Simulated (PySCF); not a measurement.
**C$_{5}$H$_{11}$NO$_{2}$Si$_{2}$: density, localisation and related maps**

```yaml
atoms:
  - { symbol: C, position_ang: [-1.0992, 2.2768, 0.8712] }
  - { symbol: C, position_ang: [-1.8826, 1.2591, 0.5431] }
  - { symbol: Si, position_ang: [-1.4088, -0.0992, -0.6793] }
  - { symbol: C, position_ang: [0.4603, 0.0620, -0.9914] }
  - { symbol: C, position_ang: [1.0233, 0.5311, -2.0945] }
  - { symbol: O, position_ang: [1.1847, -0.3102, 0.1062] }
  - { symbol: Si, position_ang: [2.7449, -0.1123, 0.5287] }
  - { symbol: C, position_ang: [-1.7915, -1.7847, 0.1783] }
  - { symbol: N, position_ang: [-0.8347, -2.2926, 0.9810] }
  - { symbol: O, position_ang: [-2.8682, -2.3320, 0.0268] }
  - { symbol: H, position_ang: [-1.3944, 3.0319, 1.5836] }
  - { symbol: H, position_ang: [-0.1206, 2.3996, 0.4351] }
  - { symbol: H, position_ang: [-2.8582, 1.1868, 1.0101] }
  - { symbol: H, position_ang: [-2.1602, -0.0097, -1.9332] }
  - { symbol: H, position_ang: [0.4157, 0.8113, -2.9338] }
  - { symbol: H, position_ang: [2.0913, 0.6432, -2.1934] }
  - { symbol: H, position_ang: [2.6784, -0.7008, 1.8603] }
  - { symbol: H, position_ang: [3.1019, 1.3064, 0.5370] }
  - { symbol: H, position_ang: [3.6453, -0.8437, -0.3639] }
  - { symbol: H, position_ang: [-0.9957, -3.1660, 1.4605] }
  - { symbol: H, position_ang: [0.0595, -1.8403, 1.0670] }
```

Geometry: GFN2-xTB.

The calculation used PySCF 2.14.0, PBE0/pcSseg-1, SCF density, gas phase, non-relativistic.

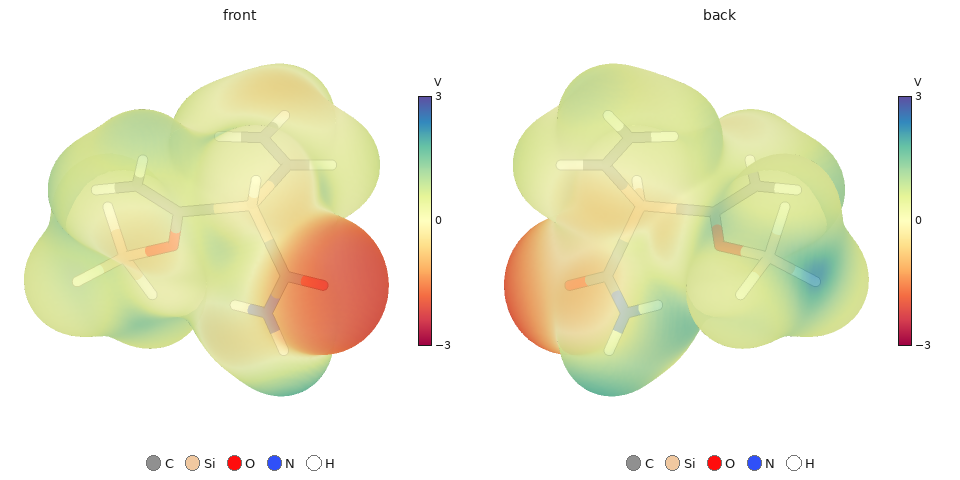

Figure 1. The electrostatic potential painted on the density surface at 0.002 e/bohr³, seen from the front and from behind; the colour scale runs from red (negative) to blue (positive).

Q: Describe the electrostatic potential map.

A: The most negative region (about −2.1 V) lies over O10, the most positive (about +2.0 V) over Si7. O10 is a likely acceptor of a hydrogen bond.

Q: What dipole moment does the calculation give?

A: Its dipole moment is 4.68 D.

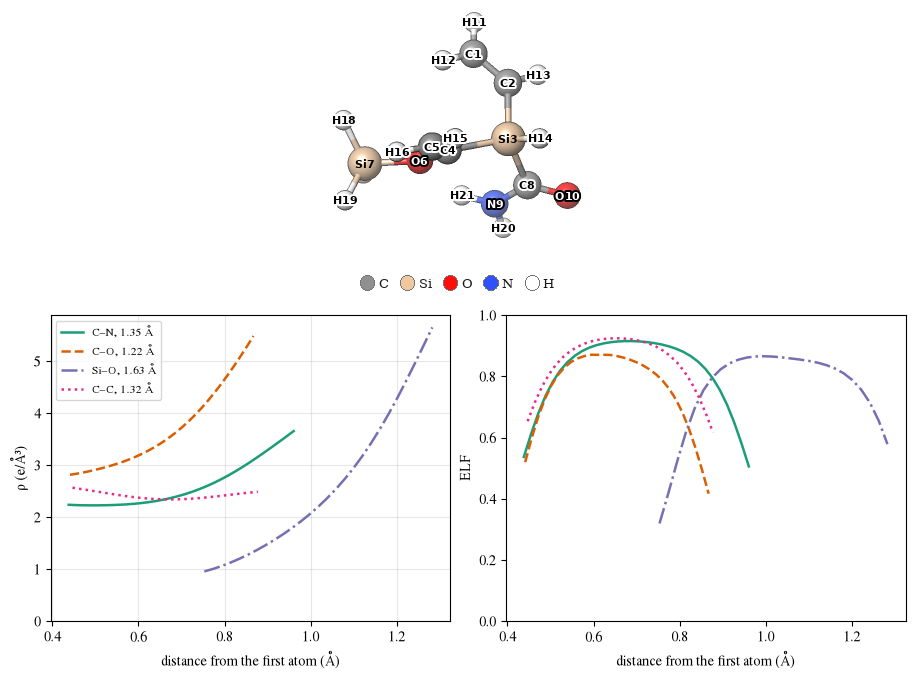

Figure 2. Total electron density and ELF along straight lines between neighbouring atoms. The curves leave out the atomic cores. The structure is drawn too.

Q: What kind of bonding do the profiles show?

A: C–N (1.35 Å): ρ is about 2.4 e/Å³ halfway; the ELF peaks at about 0.90 between the atoms: localised, covalent bonding.
C–O (1.22 Å): ρ at the midpoint is about 3.2 e/Å³; the ELF peaks at about 0.85 between the atoms; a short, multiple covalent bond.
Si–O (1.63 Å): the density is about 1.1 e/Å³ at the midpoint; the ELF peaks at about 0.85 between the atoms (a shared but strongly polarised pair).
C–C (1.32 Å): the density is about 2.3 e/Å³ at the midpoint; the ELF peaks at about 0.90 between the atoms: a multiple bond.

Time and hardware: the PBE0/pcSseg-1 NMR shielding run behind this (21 atoms in its input) took 78 s of wall time on one thread of Arm Neoverse V1, with a peak memory of 1.2 GiB. The host was shared with other jobs.
